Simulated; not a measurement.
**GaAs: single-point calculation**

- system: GaAs (slab, 4 atoms in the cell)
- method: DFT PBE+D3(BJ), scalar-relativistic, plane waves, PAW, PAW set soft_1, no spin polarisation

Figures and captions count atoms from 1; the log counts them from 0 in places.

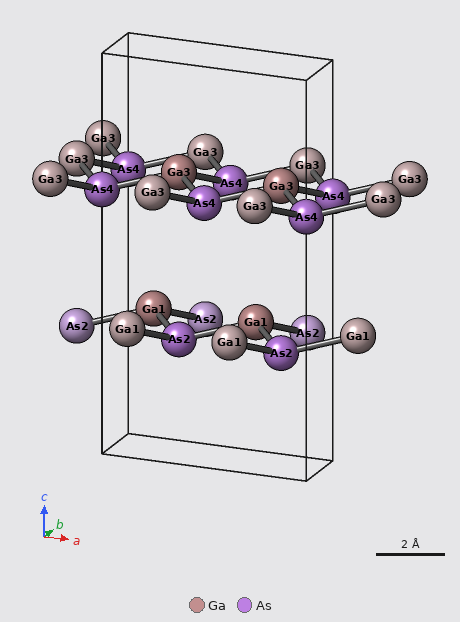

Fig. 1: The structure as given in the input (ball-and-stick view of the 2 × 1 repeat of the cell, with the vacuum cut short, seen slightly off an axis; neighbours outside the cell are drawn fainter; atoms are numbered from 1 in the order of the input). Near neighbours in the crystal (not all of them lie inside the picture): Ga has 3 As at 2.40 Å; As has 3 Ga at 2.40 Å.

### Input file
```yaml
crystal:
  lattice:
    - [4.0241507487, 0.0, 0.0]
    - [-2.0120753743, 3.485016777, 0.0]
    - [0.0, 0.0, 18.6752064846]
  atoms:
    - { symbol: Ga, position: [0.3333333333, 0.6666666667, 0.2724255417] }
    - { symbol: As, position: [0.6666666667, 0.3333333333, 0.2409611912] }
    - { symbol: Ga, position: [0.6666666667, 1.3333333333, 0.5095101086] }
    - { symbol: As, position: [1.0, 1.0, 0.4780457581] }
basis:
  ecutwfc: 420
kpoints:
  mp_grid: { grid: [9, 9, 1] }
hamiltonian:
  xc: pbe
  pseudopotentials: { kind: paw, paw: { folder: soft_1 } }
  dispersion: d3bj
scf:
  occupations: { method: gaussian, width: 0.05 }
output:
  forces: true
  eigenvalues: true
efield:
  axis: 3
  dipole_correction: true
  ramp_width: 0.04
```

Hardware: 1 thread of Arm Neoverse V2, 24 GiB of memory available, shared host.

Run as:
```bash
dft run input.yaml --threads 1 --pin off --max-ram 3072MiB --backend cpu --events-out ev --progress --plain --runs-dir out
```

### Output
```
Engine: dft, aarch64-unknown-linux-gnu
Pseudopotentials: kind: paw
Pseudopotential: Ga, paw, valence charge 13, recommended cutoff 420 eV (normal), [file]
Pseudopotential: As, paw, valence charge 15, recommended cutoff 420 eV (normal), [file]
Functional definition: PBE
  parameter kappa = 0.804
  parameter beta = 0.06672455060314922
  exchange = pbe_x(kappa = kappa, mu = beta*pi^2/3)
  correlation = pbe_c(beta = beta)
Crystal: 4 atoms, lattice volume = 261.905 Å³
Basis set: ecut = 420 eV, 5151 PW (Γ), exchange–correlation on 54×54×250 points (8 copies of the dense FFT grid, shifted against one another)
Bands: 34, of which v1, the nominal top of the filled ones, is band 28 counted from 1 (27 counted from 0)
Symmetry: 6 space group operations
Space group: P3m1 (ITA 156), of the structure as read, at distance tolerance 6.4e-5 Å
k-points: 12 of 81 (time reversal used)
Non-local potential: Ga, projectors of the file, l = 0: 2, l = 1: 2, l = 2: 3, l = 3: 1
Non-local potential: As, projectors of the file, l = 0: 2, l = 1: 2, l = 2: 3, l = 3: 1
PAW form: soft (Blöchl's): semilocal exchange-correlation on the pseudo side does not see the compensation charge
PAW one-centre angular grid: Ga, 590 points (default); XC on 64 Gauss nodes
PAW one-centre angular grid: As, 590 points (default); XC on 64 Gauss nodes
Initial density: superposition of atomic densities (neutral atoms: chi_scale 0, normalization atom)
Initial wavefunctions: pseudopotential atomic-orbital guess
Functional: x = pbe(κ = 0.804, μ = 0.2195149727645171), c = pbe(β = 0.06672455060314922)
SCF iter   1: F=—  HF=-17279.406779 eV  |F-HF|=—  |Δ(HF+E_count)|=         —  Δρ=2.33e-2  dr2=2.26e0  ethr=3.10e-3  p=0.000 e·Å  D=5.71e-6 V/Å  ΔV_dip=-0.00 eV  dr2_dipole=1.96e-1  V_vac-E_F(+/−)=5.98/5.98 eV  ⟨swp⟩=6.5  Hψ=1811  notcnv=0
efield: sawtooth ramp at fractional position 0.8552 (placed from the atoms, in the widest stretch of the axis that holds none; the zero of the levels goes with the place), width 0.0400; the density the first Hamiltonian is built on has a dipole p = 0.000 e·Å; the dipole correction subtracts the counter field D = 5.71e-6 V/Å, which shifts the + side's vacuum level by -0.00 eV against the − side's; the planar-averaged density in the ramp window peaks in size at 2.8e-6 e/Å³
preconditioner: auto → Resta (q_TF=auto, 2.110 Å⁻¹)  ε∞=2.0  [insulator: Δε(μ)=1.303 eV  Ē_g=13.655 eV  σ=0.050 eV  W_gap=1.00  n_scr=54 (ndim 8)  ℏωp=13.8 eV  f_vac=0.535  D(μ)=0.00/eV (n_scr^D=0)  ε∞_Penn≈2.0  vacuum switching on, ρ_ref=1.4e-2 e/Å³]
SCF iter   2: F=—  HF=-17278.958300 eV  |F-HF|=—  |Δ(HF+E_count)|=   4.48e-1  Δρ=1.16e-2  dr2=5.97e-1  ethr=3.10e-3  p=0.209 e·Å  D=1.44e-1 V/Å  ΔV_dip=-2.69 eV  dr2_dipole=2.02e-1  V_vac-E_F(+/−)=3.71/6.40 eV  ⟨swp⟩=3.8  Hψ=781  notcnv=0  defer=18
preconditioner: auto → LDOS  [insulator: Δε(μ)=0.445 eV  Ē_g=13.928 eV  σ=0.050 eV  W_gap=0.50  n_scr=54 (ndim 8)  ℏωp=13.8 eV  f_vac=0.541  D(μ)=0.56/eV (n_scr^D=2)  ε∞_Penn≈2.0  β→1.0]
SCF iter   3: F=—  HF=-17278.863163 eV  |F-HF|=—  |Δ(HF+E_count)|=   9.51e-2  Δρ=3.51e-3  dr2=6.01e-2  ethr=1.07e-3  p=0.106 e·Å  D=7.31e-2 V/Å  ΔV_dip=-1.37 eV  dr2_dipole=3.76e-3  V_vac-E_F(+/−)=4.09/5.46 eV  ⟨swp⟩=4.0  Hψ=930  notcnv=0  defer=19
SCF iter   4: F=—  HF=-17278.867654 eV  |F-HF|=—  |Δ(HF+E_count)|=   4.49e-3  Δρ=2.33e-3  dr2=7.45e-2  ethr=1.07e-4  p=0.111 e·Å  D=7.69e-2 V/Å  ΔV_dip=-1.44 eV  dr2_dipole=7.50e-6  V_vac-E_F(+/−)=3.78/5.21 eV  ⟨swp⟩=3.4  Hψ=810  notcnv=0  defer=19
SCF iter   5: F=—  HF=-17278.854805 eV  |F-HF|=—  |Δ(HF+E_count)|=   1.28e-2  Δρ=9.09e-4  dr2=3.40e-3  ethr=1.07e-4  p=0.109 e·Å  D=7.50e-2 V/Å  ΔV_dip=-1.40 eV  dr2_dipole=8.28e-8  V_vac-E_F(+/−)=3.94/5.34 eV  ⟨swp⟩=2.9  Hψ=531  notcnv=0  defer=19
SCF iter   6: F=—  HF=-17278.854095 eV  |F-HF|=—  |Δ(HF+E_count)|=   7.09e-4  Δρ=2.92e-4  dr2=3.05e-4  ethr=6.07e-6  p=0.110 e·Å  D=7.57e-2 V/Å  ΔV_dip=-1.41 eV  dr2_dipole=1.80e-7  V_vac-E_F(+/−)=3.89/5.31 eV  ⟨swp⟩=2.0  Hψ=468  notcnv=0  defer=19
SCF iter   7: F=—  HF=-17278.854099 eV  |F-HF|=—  |Δ(HF+E_count)|=   3.90e-6  Δρ=1.15e-4  dr2=2.55e-5  ethr=5.45e-7  p=0.109 e·Å  D=7.55e-2 V/Å  ΔV_dip=-1.41 eV  dr2_dipole=9.62e-7  V_vac-E_F(+/−)=3.88/5.29 eV  ⟨swp⟩=2.3  Hψ=615  notcnv=0  defer=19
SCF iter   8: F=—  HF=-17278.854068 eV  |F-HF|=—  |Δ(HF+E_count)|=   3.09e-5  Δρ=1.58e-5  dr2=7.26e-7  ethr=4.56e-8  p=0.110 e·Å  D=7.57e-2 V/Å  ΔV_dip=-1.41 eV  dr2_dipole=5.68e-8  V_vac-E_F(+/−)=3.88/5.29 eV  ⟨swp⟩=2.0  Hψ=622  notcnv=0  defer=19
SCF iter   9: F=-17278.854069 eV  HF=-17278.854069 eV  |F-HF|=6.99e-8  |Δ(HF+E_count)|=   6.32e-7  Δρ=4.91e-6  dr2=6.12e-8  ethr=1.79e-10  p=0.110 e·Å  D=7.57e-2 V/Å  ΔV_dip=-1.41 eV  dr2_dipole=1.14e-8  V_vac-E_F(+/−)=3.88/5.29 eV  ⟨swp⟩=13.9  Hψ=2174  notcnv=0
SCF 1 converged in 9 iterations: F = -17278.854069 eV  dr2 = 6.12e-8
  greatest PAW one-centre occupation: 0.999 electrons in one spin orbital (limit 2), on the As atom at site 3 (counted from 0), in its partial waves of l = 2
SCF converged after 9 iterations
Free energy (F): -17278.854069 eV
Harris-Foulkes:  -17278.854069 eV  (|F-HF|=6.99e-8)
Internal energy: -17278.854069 eV  (E = F + TS)
E sigma→0 (E₀):  -17278.854069 eV
Fermi energy:    -0.255794 eV
Dipole field:    D = 0.075786 V/Å  (p = 0.109691 e·Å, saw-weighted, corrected)
Work function:   Φ+ = 3.8751 eV   Φ− = 5.2903 eV
Levels:          The Fermi level and band energies are counted from a zero that moves with the ramp; work functions are not
--- Per-component energies (eV) ---
  E_band       = -1094.336877
  E_kinetic    = 414.961791
  E_local      = -29776.274431  (includes V_loc(G=0)·N_el)
  E_nonlocal   = -975.798883
  E_hartree    = 15264.167110
  E_xc         = -265.444582
  E_vxc        = -256.328385  (∫ρ·V_xc dr)
  E_paw        = -8004.724641  (= ΣΔE_a)
  E_vpaw       = -1029.320382  (= ΣTr[D̂ρ^β])
  E_aug_tail   = -0.000412  (compensation charges beyond the density's cutoff)
  E_efield     = 0.004156  (sawtooth field / dipole correction)
  E_vefield    = 0.097377  (∫n·V_field dr)
  E_ewald      = 6064.961347
  E_disp       = -0.705522  (pairwise vdW)
  E_smearing   = -0.000000  (= −TS)
  E_closure    = 0.000000  (closes the sum)
  Σ components = -17278.854069   (vs F -17278.854069, Δ=0.00e0)
--- Forces (eV/Å), atoms counted from 1 ---
  atom   1  Ga     0.00000000     0.00000000     0.09199900
  atom   2  As     0.00000000     0.00000000     0.03751513
  atom   3  Ga    -0.00000000     0.00000000    -0.03615895
  atom   4  As    -0.00000000    -0.00000000    -0.09340964
  max |Σ_I F_I| component: 5.45e-5 eV/Å
--- Band table (eV; the first three rows and the last of 12) ---
  k-point 0: bands = ["-35.6948", "-35.6948", "-35.6585", "-35.6585", "-35.6547", "-35.0488", "-35.0488", "-35.0132", "-35.0132", "-35.0097", "-15.6268", "-15.5271", "-15.5271", "-15.4670", "-15.4670", "-14.9773", "-14.8776", "-14.8776", "-14.8178", "-14.8178", "-12.3219", "-11.6653", "-3.8571", "-2.8837", "-1.2771", "-1.2771", "-0.6261", "-0.6261", "0.0687", "0.6914", "2.1971", "3.6142", "3.8661", "3.8661"]
  k-point 1: bands = ["-35.6948", "-35.6947", "-35.6585", "-35.6585", "-35.6546", "-35.0489", "-35.0487", "-35.0133", "-35.0132", "-35.0096", "-15.6230", "-15.5308", "-15.5261", "-15.4687", "-15.4637", "-14.9735", "-14.8813", "-14.8766", "-14.8195", "-14.8146", "-12.2057", "-11.5494", "-3.8852", "-3.1008", "-2.2691", "-1.6409", "-1.5090", "-0.8563", "1.0290", "1.6931", "2.3602", "3.5466", "3.8303", "4.2737"]
  k-point 2: bands = ["-35.6950", "-35.6943", "-35.6587", "-35.6585", "-35.6544", "-35.0490", "-35.0483", "-35.0134", "-35.0132", "-35.0093", "-15.6150", "-15.5390", "-15.5242", "-15.4729", "-15.4549", "-14.9656", "-14.8895", "-14.8746", "-14.8237", "-14.8058", "-11.8722", "-11.2169", "-4.7248", "-4.0907", "-2.8265", "-1.9895", "-1.8838", "-1.3344", "1.4195", "2.0762", "2.4120", "3.3965", "4.1327", "4.7836"]
  k-point 11: bands = ["-35.6944", "-35.6943", "-35.6588", "-35.6587", "-35.6538", "-35.0484", "-35.0483", "-35.0135", "-35.0134", "-35.0088", "-15.5963", "-15.5519", "-15.5262", "-15.4788", "-15.4390", "-14.9470", "-14.9025", "-14.8766", "-14.8295", "-14.7900", "-10.6170", "-9.9672", "-7.1087", "-6.4606", "-4.3450", "-3.6924", "-1.2130", "-0.5830", "0.6608", "1.1991", "4.3948", "4.8839", "5.3845", "6.0606"]
```

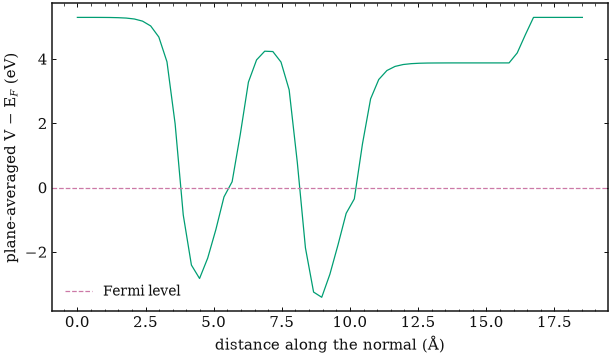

Fig. 2: Plane average of the electrostatic potential energy of an electron across the cell, from the Fermi level. The vacuum level lies 3.88 eV above the Fermi level on the upper side and 5.29 eV on the lower.

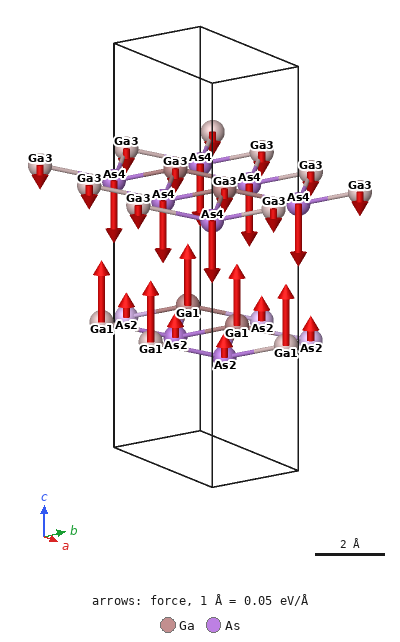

Fig. 3: Forces on the atoms as red arrows (ball-and-stick view of the 2 × 1 repeat of the cell, with the vacuum cut short, seen slightly off an axis; neighbours outside the cell are drawn fainter; atoms are numbered from 1 in the order of the input). The largest act on As4 (0.09 eV/Å); Ga1 (0.09 eV/Å); As2 (0.04 eV/Å); Ga3 (0.04 eV/Å). The geometry is not a stationary point of this energy.

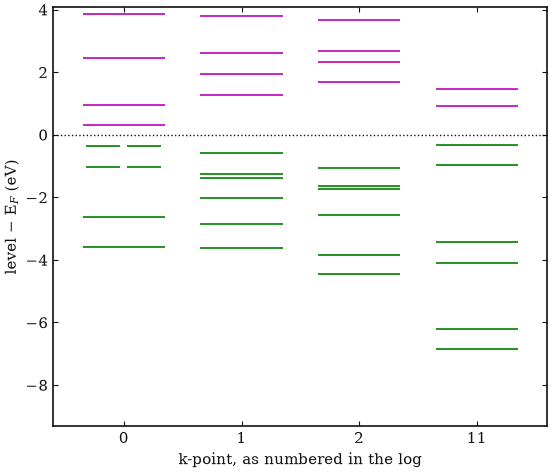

Fig. 4: Kohn–Sham levels near the Fermi level (dotted) at the few k-points that the log prints; levels within 0.02 eV of each other stand side by side. Among these points the highest filled and lowest empty levels are 0.65 eV apart, which is the gap on the mesh.

### Results in brief

| quantity | value |
| --- | --- |
| outcome | converged |
| electrons treated | 56 |
| free energy | −17278.8541 eV |
| work function, top face | 3.88 eV |
| work function, bottom face | 5.29 eV |
| Fermi energy | −0.256 eV |
| gap on the k-point mesh | 0.65 eV |
| work function (upper face) | 3.88 eV |
| largest force (length of the vector) | 0.093 eV/Å |
| wall time | 11 s |
| peak memory | 0.43 GiB |
